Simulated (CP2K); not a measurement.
# One shape, several levels: BeH2 (SMILES [H][Be][H])

Aim: a comparison of 3 runs (GFN2-xTB, MNDO, PM6) of BeH2. 

Program for the calculation: CP2K 2026.2.

2 further runs of the same task are left out: 2 that didn't finish.

## (1) The structure to begin with

The species is BeH2 (3 atoms), meant as a singlet with charge 0. As SMILES, `[H][Be][H]`. The shape comes from GFN2-xTB, which is rough for such elements, and wasn't checked as a minimum.

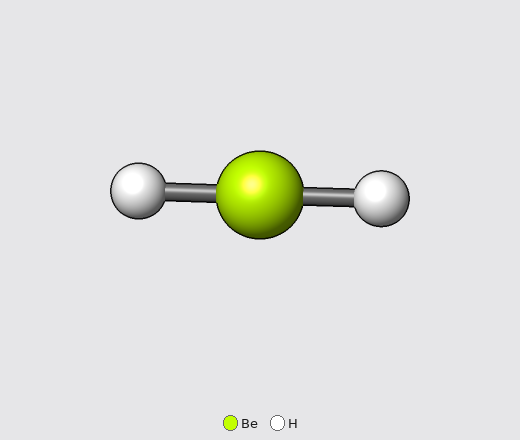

Viewed from a chosen angle; beryllium green, hydrogen white.

## (2) Energy and forces at GFN2-xTB (run 1)

mol.inp reads:

```
&GLOBAL
    PROJECT mol
    RUN_TYPE ENERGY_FORCE
    PRINT_LEVEL MEDIUM
&END GLOBAL
&FORCE_EVAL
    METHOD Quickstep
    &DFT
        CHARGE 0
        MULTIPLICITY 1
        ! Quickstep
        &QS
            METHOD XTB
            EPS_DEFAULT 1.0E-10
            &XTB
                GFN_TYPE TBLITE
                &TBLITE
                    METHOD GFN2
                &END TBLITE
                CHECK_ATOMIC_CHARGES F
            &END XTB
        &END QS
        ! no periodic images
        &POISSON
            PERIODIC NONE
            POISSON_SOLVER ANALYTIC
        &END POISSON
        &SCF
            SCF_GUESS ATOMIC
            EPS_SCF 1.0E-07
            MAX_SCF 150
            ADDED_MOS 2
            MAX_DIIS 8
            &DIAGONALIZATION
                ALGORITHM STANDARD
            &END DIAGONALIZATION
            &MIXING
                METHOD DIRECT_P_MIXING
                ALPHA 0.4
            &END MIXING
            &SMEAR ON
                METHOD FERMI_DIRAC
                ELECTRONIC_TEMPERATURE [K] 300
            &END SMEAR
        &END SCF
        &PRINT
            &MOMENTS
                PERIODIC F
                REFERENCE COM
                MAX_MOMENT 1
            &END MOMENTS
            &MO ON
                ENERGIES T
                OCCUPATION_NUMBERS T
                NDIGITS 6
                &EACH
                    QS_SCF 0
                &END EACH
                ADD_LAST NUMERIC
            &END MO
            &HIRSHFELD OFF
            &END HIRSHFELD
        &END PRINT
    &END DFT
    &SUBSYS
        ! box in angstrom
        &CELL
            ABC [angstrom] 10 10 12.6
            PERIODIC NONE
        &END CELL
        &COORD
            Be    -0.000840    -0.000480    -0.000030
            H     -0.018180    -0.022770     1.279120
            H      0.019030     0.023250    -1.279100
        &END COORD
        &TOPOLOGY
            &CENTER_COORDINATES
            &END CENTER_COORDINATES
        &END TOPOLOGY
    &END SUBSYS
    &PRINT
        &FORCES ON
        &END FORCES
    &END PRINT
&END FORCE_EVAL
```

The run is started by

```console
OMP_NUM_THREADS=1 cp2k.psmp -i mol.inp -o mol.out
```

Standard output:

```text
CP2K| version string:                                       CP2K version 2026.2
[...]
 GLOBAL| Method name                                                        CP2K
[...]
 GLOBAL| Run type                                                   ENERGY_FORCE
[...]
                             - Atoms:                                          3
[...]
                             - Spherical basis functions:                      6
[...]
 Number of electrons:                                                          4
[...]
  *** SCF run converged in    10 steps ***
[...]
  Fermi energy:                                                -0.22978612754579
[...]
 TB_DIPOLE| Moment [Debye]         -0.00294329      -0.00167517      -0.00009911
 TB_DIPOLE| Derivative [a.u.]       0.00000000       0.00000000       0.00000000
[...]
 ENERGY| Total FORCE_EVAL ( QS ) energy [hartree]             -1.716811014604507
 FORCES| Atomic forces [hartree/bohr]
 FORCES|   Atom     x               y               z               |f|
 FORCES|      1  3.13018498E-05  1.77739003E-05  5.33481235E-06   3.63892505E-05
 FORCES|      2 -1.52833848E-05 -8.43095599E-06 -2.80838222E-05   3.30660542E-05
 FORCES|      3 -1.60184650E-05 -9.34294429E-06  2.27490099E-05   2.93496044E-05
 FORCES| Sum     2.33781093E-19  1.49077799E-19  1.21972744E-19
 FORCES| Total atomic force                                       3.02911109E-19
[...]
```

It took 0.45 s on 1 thread of Arm Neoverse N1, shared host; peak memory 0.14 GiB.

## (3) Energy and gradient at MNDO (run 2)

job.inp reads:

```
&global
    project job
    run_type ENERGY_FORCE
    print_level MEDIUM
&end global

&force_eval
    method QUICKSTEP
    &dft
        &qs
            method MNDO
            eps_default 1.0E-10
            &se
                &coulomb
                    cutoff [angstrom] 50
                    rc_range [angstrom] 0
                &end coulomb
                &exchange
                    cutoff [angstrom] 50
                    rc_range [angstrom] 0
                &end exchange
            &end se
        &end qs
        &poisson
            periodic NONE
            poisson_solver ANALYTIC
        &end poisson
        &scf
            scf_guess ATOMIC
            eps_scf 1.0E-07
            max_scf 40
            &ot
                minimizer DIIS
                preconditioner FULL_ALL
            &end ot
            &outer_scf
                eps_scf 1.0E-07
                max_scf 5
            &end outer_scf
        &end scf
        &print
            &moments
                periodic F
                reference COM
                max_moment 1
            &end moments
            &mo_cubes
                nlumo 5
                nhomo -1
                write_cube F
            &end mo_cubes
            &hirshfeld OFF
            &end hirshfeld
        &end print
    &end dft
    &subsys
        &cell
            abc 12 12 14.6
            periodic NONE
        &end cell
        &coord
            UNIT bohr
            Be    -0.0015874    -0.0009071    -0.0000567
            H     -0.0343552    -0.0430291     2.4171865
            H      0.0359615     0.0439361    -2.4171487
        &end coord
        &topology
            &center_coordinates
            &end center_coordinates
        &end topology
    &end subsys
    &print
        &forces ON
        &end forces
    &end print
&end force_eval
```

The run is started by

```console
OMP_NUM_THREADS=1 cp2k.psmp -i job.inp -o job.out
```

Standard output:

```text
CP2K| version string:                                       CP2K version 2026.2
[...]
 GLOBAL| Method name                                                        CP2K
[...]
 GLOBAL| Run type                                                   ENERGY_FORCE
[...]
                             - Atoms:                                          3
[...]
                             - Spherical basis functions:                      6
[...]
 Number of electrons:                                                          4
[...]
     1 OT DIIS     0.15E+00    0.0     0.48856424        -1.5206564753 -1.52E+00
[...]
    14 OT DIIS     0.15E+00    0.0     0.00000009        -2.0443876076 -3.60E-14
  *** SCF run converged in    14 steps ***
  Core-core repulsion energy [eV]:                             40.84558406740579
  Core Hamiltonian energy [eV]:                               -66.03154797736170
  Two-electron integral energy [eV]:                          -60.88930406486826
  Electronic energy [eV]:                                     -96.47620000979582
  Total energy [eV]:                                          -55.63061594239004
  Atomic reference energy [eV]:                                55.87332195799502
  Heat of formation [kcal/mol]:                                 5.59693412539219
[...]
 SE_DIPOLE| Moment [Debye]          0.00620957       0.00353445       0.00017633
 SE_DIPOLE| Derivative [a.u.]       0.00000000       0.00000000       0.00000000
 *** WARNING in qs_scf_post_se.F:140 :: Printing of MO cube files not ***
 *** implemented for Semi-Empirical method.                           ***
 ENERGY| Total FORCE_EVAL ( QS ) energy [hartree]             -2.044387607614708
[...]
```

Run time: 0.59 s. Hardware: 1 thread of Arm Neoverse N1, shared host; peak memory 0.14 GiB.

## (4) Energy and gradient at PM6 (run 3)

calc.inp reads:

```
&GLOBAL
    PROJECT_NAME calc
    RUN_TYPE ENERGY_FORCE
    PRINT_LEVEL MEDIUM
&END GLOBAL

&FORCE_EVAL
    METHOD QS
    &DFT
        &QS
            METHOD PM6
            EPS_DEFAULT 1.0E-10
            &SE
                &COULOMB
                    CUTOFF [angstrom] 50
                    RC_RANGE [angstrom] 0
                &END COULOMB
                &EXCHANGE
                    CUTOFF [angstrom] 50
                    RC_RANGE [angstrom] 0
                &END EXCHANGE
            &END SE
        &END QS
        &POISSON
            PERIODIC NONE
            POISSON_SOLVER ANALYTIC
        &END POISSON
        &SCF
            SCF_GUESS ATOMIC
            EPS_SCF 1.0E-06
            MAX_SCF 150
            ADDED_MOS 8
            &DIAGONALIZATION
                ALGORITHM STANDARD
            &END DIAGONALIZATION
            &MIXING
                METHOD DIRECT_P_MIXING
                ALPHA 0.4
            &END MIXING
        &END SCF
        &PRINT
            &MOMENTS
                PERIODIC F
                REFERENCE COM
                MAX_MOMENT 1
            &END MOMENTS
            &MO ON
                ENERGIES T
                OCCUPATION_NUMBERS T
                NDIGITS 6
                &EACH
                    QS_SCF 0
                &END EACH
                ADD_LAST NUMERIC
            &END MO
            &HIRSHFELD OFF
            &END HIRSHFELD
        &END PRINT
    &END DFT
    &SUBSYS
        &CELL
            ABC 16 16 18.6
            PERIODIC NONE
        &END CELL
        &COORD
            SCALED T
            Be   0.49992094   0.49995500   0.49999785
            H    0.49883719   0.49856188   0.56876935
            H    0.50116281   0.50143812   0.43123065
        &END COORD
    &END SUBSYS
    &PRINT
        &FORCES ON
        &END FORCES
    &END PRINT
&END FORCE_EVAL
```

The run is started by

```console
OMP_NUM_THREADS=1 cp2k.psmp -i calc.inp -o calc.out
```

Standard output:

```text
CP2K| version string:                                       CP2K version 2026.2
[...]
 GLOBAL| Method name                                                        CP2K
[...]
 GLOBAL| Run type                                                   ENERGY_FORCE
[...]
 *** WARNING in qs_environment.F:2210 :: More added MOs requested than     ***
 *** available. The full set of unoccupied MOs will be used. Use           ***
 *** 'ADDED_MOS -1' to always use all available MOs and to get rid of this ***
[...]
                             - Atoms:                                          3
[...]
                             - Spherical basis functions:                      6
[...]
 Number of electrons:                                                          4
[...]
     1 P_Mix/Diag. 0.40E+00    0.0     0.61093252        -0.7668546160 -7.67E-01
[...]
    13 DIIS/Diag.  0.24E-06    0.0     0.00000068        -1.9689261172 -3.72E-06
  *** SCF run converged in    13 steps ***
  Core-core repulsion energy [eV]:                             41.78836090945191
  Core Hamiltonian energy [eV]:                               -70.57262574930564
  Two-electron integral energy [eV]:                          -49.58587903864805
  Electronic energy [eV]:                                     -95.36556526862967
  Total energy [eV]:                                          -53.57720435917776
  Atomic reference energy [eV]:                                55.51775595799500
  Heat of formation [kcal/mol]:                                44.75018651034216
[...]
 SE_DIPOLE| Moment [Debye]          0.00434162       0.00247138       0.00011874
 SE_DIPOLE| Derivative [a.u.]       0.00000000       0.00000000       0.00000000
 ENERGY| Total FORCE_EVAL ( QS ) energy [hartree]             -1.968926117157848
[...]
```

It took 0.45 s on 1 thread of Arm Neoverse N1, shared host; peak memory 0.14 GiB.

## (5) All runs side by side

```
run     level  iteration cap  solver  energy (Eh)  dipole moment (D)  HOMO energy (eV)  LUMO energy (eV)  wall time
  1  GFN2-xTB            150    DIAG    -1.716811               0.00            -11.36             -5.30     0.45 s
  2      MNDO             40      OT    -2.044388               0.01                 –                 –     0.59 s
  3       PM6            150    DIAG    -1.968926               0.00            -11.82              4.77     0.45 s
```

## (6) Summary of results

```
                                        quantity          value
                             run 3: total energy    -1.96893 Eh
                            run 3: dipole moment         0.00 D
                              run 3: HOMO energy      -11.82 eV
                              run 3: LUMO energy        4.77 eV
                            run 3: HOMO–LUMO gap       16.59 eV
run 3: heat of formation at this unrelaxed shape  44.8 kcal/mol
                 run 3: largest force on an atom     1.116 eV/Å
```

Force-field and semi-empirical energies have zeros of their own, so their totals don't compare. All runs together took 1.5 s, the longest 0.59 s.
